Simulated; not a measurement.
# One shape, several levels: B2 (SMILES B#B)

Aim: a comparison of 4 runs (UB3LYP/3-21G, UHSE06/3-21G, UPBE/6-31G, UBCCD(T)/3-21G) of B2. 

The calculation is run with an electronic-structure code.

45 further runs of the same task are left out: 2 that didn't finish, 43 set aside as unsound or not needed.

## Step 1: The structure to begin with

The species is B2 (2 atoms), meant as a triplet with charge 0. SMILES: `B#B`. The B2–B1 distance was set to 2.108 Å, away from the relaxed value.

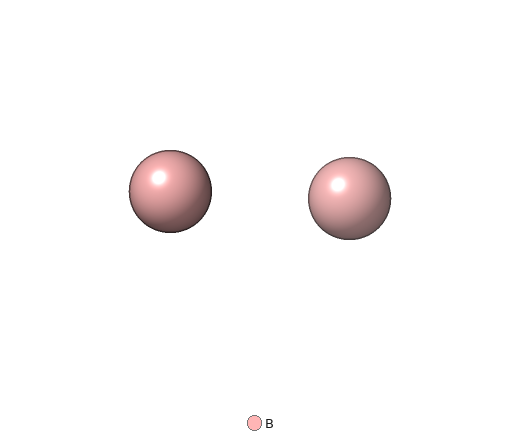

The structure, seen from a chosen angle (boron pink).

## Step 2: The energy at UB3LYP/3-21G (run 1)

job.yaml

```yaml
crystal:
  periodic: [false, false, false]
  atoms:
    - {symbol: B, position_ang: [0.000000, 0.000000, -0.702580]}
    - {symbol: B, position_ang: [0.000000, 0.000000, 1.405120]}
basis:
  gaussian:
    orbitals: 3-21G.json
hamiltonian:
  xc: {name: B3LYP}
accuracy: high
magnetization:
  spin_polarized: true
  initial_magnetization: 2
```

The basis set 3-21G is read from a file made from the Basis Set Exchange's data (not shown).

Started as:

```console
$ dft run job.yaml --threads 1 --pin off --max-ram 2610MiB --events-out events.jsonl --progress --plain --runs-dir runs
```

The log of the run:

```text
Warning: RAYON_NUM_THREADS=1 ignored (pool sized by the plan → 1); use --threads N
Functional definition: B3LYP
  name "B3LYP"
  parameter a0 = 0.2
  parameter ax = 0.72
  parameter ac = 0.81
  exchange = (1 - a0 - ax)*slater_x + ax*b88_x + a0*exact_x
  correlation = (1 - ac)*vwn_rpa_c + ac*lyp_c
390 factors; integrals over basis functions are off by at most 2.9e-9 eV
mean field evaluation 1: about -1336.2883 eV, gradient 2.4e0 eV
mean field evaluation 2: about -1336.3624 eV, gradient 5.4e-1 eV
mean field evaluation 4: about -1336.3669 eV, gradient 1.6e-1 eV
mean field evaluation 8: about -1336.3675 eV, gradient 1.3e-4 eV
mean field evaluation 16: about -1336.3675 eV, gradient 1.1e-7 eV
mean field evaluation 32: about -1336.0651 eV, gradient 1.8e0 eV
mean field -1336.36753317 eV, -49.1106010216 hartree, gradient 9.4e-9 eV, S^2 2.005866; 3 other end points of the search recorded, 0 dependent functions left out
reference -1336.36756090 eV, -49.1106020406 hartree; 6, 4 occupied and 12, 14 virtual orbitals, 390 factors
Total energy: -1336.36756090 eV, -49.1106020406 hartree
```

It took 1.7 s on 1 thread of Arm Neoverse N1, shared host.

## Step 3: A single-point energy at UHSE06/3-21G (run 2)

in.yaml

```yaml
crystal:
  periodic: [false, false, false]
  atoms:
    - {symbol: B, position_ang: [0.000000, 0.000000, -0.702580]}
    - {symbol: B, position_ang: [0.000000, 0.000000, 1.405120]}
basis:
  gaussian:
    orbitals: 3-21G.json
magnetization:
  spin_polarized: true
  initial_magnetization: 2
hamiltonian:
  xc: {name: HSE06}
accuracy: high
```

The basis set 3-21G is read from a file made from the Basis Set Exchange's data (not shown).

Started as:

```console
$ dft run in.yaml --threads 1 --pin off --max-ram 2610MiB --events-out events.jsonl --progress --plain --runs-dir runs
```

The log of the run:

```text
Warning: RAYON_NUM_THREADS=1 ignored (pool sized by the plan → 1); use --threads N
Functional definition: HSE06
  name "HSE06"
  parameter a = 0.25
  parameter omega = 0.11/bohr
  exchange = pbe_x - a*pbe_x_sr(omega) + a*exact_x_sr(omega)
  correlation = pbe_c
390 factors; integrals over basis functions are off by at most 2.9e-9 eV
65 factors; integrals over basis functions are off by at most 2.0e-9 eV
mean field evaluation 1: about -1333.9431 eV, gradient 2.1e0 eV
mean field evaluation 2: about -1334.0158 eV, gradient 4.9e-1 eV
mean field evaluation 4: about -1334.0196 eV, gradient 1.4e-1 eV
mean field evaluation 8: about -1334.0200 eV, gradient 3.0e-4 eV
mean field evaluation 16: about -1334.0200 eV, gradient 1.2e-7 eV
mean field evaluation 32: about -1333.5433 eV, gradient 5.5e-4 eV
mean field -1334.02002730 eV, -49.0243317721 hartree, gradient 8.7e-9 eV, S^2 2.007691; 8 other end points of the search recorded, 0 dependent functions left out
reference -1334.02002955 eV, -49.0243318546 hartree; 6, 4 occupied and 12, 14 virtual orbitals, 390 factors
Total energy: -1334.02002955 eV, -49.0243318546 hartree
```

It took 5.1 s on 1 thread of Arm Neoverse N1, shared host; peak memory 0.091 GiB.

Run 3 isn't shown in full; the table further down has it.

## Step 4: The energy at UBCCD(T)/3-21G (run 4)

run.yaml

```yaml
crystal:
  periodic: [false, false, false]
  atoms:
    - {symbol: B, position_ang: [0.000000, 0.000000, -0.702580]}
    - {symbol: B, position_ang: [0.000000, 0.000000, 1.405120]}
basis:
  gaussian: {orbitals: 3-21G.json}
scf: {omitted_lower_state_checks: [cluster_reference, increment]}
correlation: {method: bccd_t, frozen_orbitals: {B: 1}}
magnetization: {spin_polarized: true, initial_magnetization: 2}
accuracy: high
```

The basis set 3-21G is read from a file made from the Basis Set Exchange's data (not shown).

Started as:

```console
$ dft run run.yaml --threads 1 --pin off --max-ram 2610MiB --events-out events.jsonl --progress --plain --runs-dir runs
```

The log of the run:

```text
Warning: RAYON_NUM_THREADS=1 ignored (pool sized by the plan → 1); use --threads N
[... 17 lines left out ...]
2 core orbitals not correlated: weight in the atoms' cores, before any rotation towards them, 1.000 or more for the frozen orbitals, at most 0.000 for the correlated occupied ones
[... 61 lines left out ...]
Total energy: -1331.17571165 eV, -48.9198050997 hartree
Checks for a lower state left out: cluster_reference, increment
```

Wall time 1.1 s (1 thread of Arm Neoverse N1, shared host).

## Step 5: Overview of the runs

```
run           level  frozen core orbitals  energy (Eh)   ⟨S²⟩  wall time
  1    UB3LYP/3-21G                     –   -49.110602  2.006      1.7 s
  2    UHSE06/3-21G                     –   -49.024332  2.008      5.1 s
  3      UPBE/6-31G                     –   -49.291425  2.002      2.8 s
  4  UBCCD(T)/3-21G                     2   -48.919805  2.296      1.1 s
```

## Step 6: Outcome

```
                                          quantity         value
                               run 4: total energy  -48.91981 Eh
run 4: correlation energy (2 core orbitals frozen)    -107.0 mEh
                             run 4: (T) correction     -4.65 mEh
          run 4: ⟨S²⟩ of the reference determinant         2.296
```

Totals of different functionals can't be ranked against each other. Spin contamination of the reference: run 4 ⟨S²⟩ = 2.30. All runs together took 11 s, the longest 5.1 s.
